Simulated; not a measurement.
# How the atoms sit in ZnBr₂

ZnBr₂ in the cubic space group Fm3̄m, a = 6.759 Å. This is the relaxed structure, by PBE.

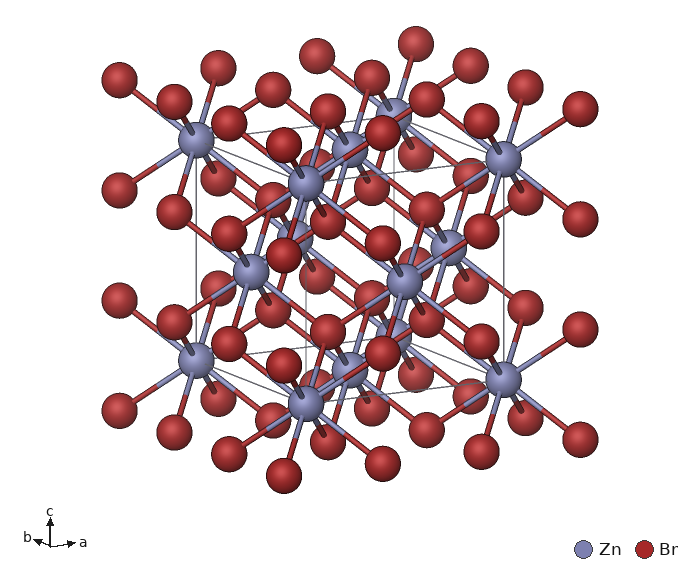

Thin lines mark the conventional cell. Atoms beyond the cell are drawn where they complete the neighbours of those inside.

Around each Zn lie eight Br, at the corners of a regular cube, 2.93 Å away. The ZnBr₈ cubes share edges with one another. Each Br is bound to four Zn. Taken together, the bonds run through the whole crystal in three dimensions.

The conventional cell holds 4 formula units in 308.8 Å³, which makes a density of 4.84 g/cm³. This arrangement was built for the calculation; it isn't taken from a measured crystal.

Run time: 5.1 s on 4 threads of Arm Neoverse V2, shared host (cell relaxation, PBE, ZnBr2, 3 atoms, k-mesh 12×12×12, cutoff 420 eV).
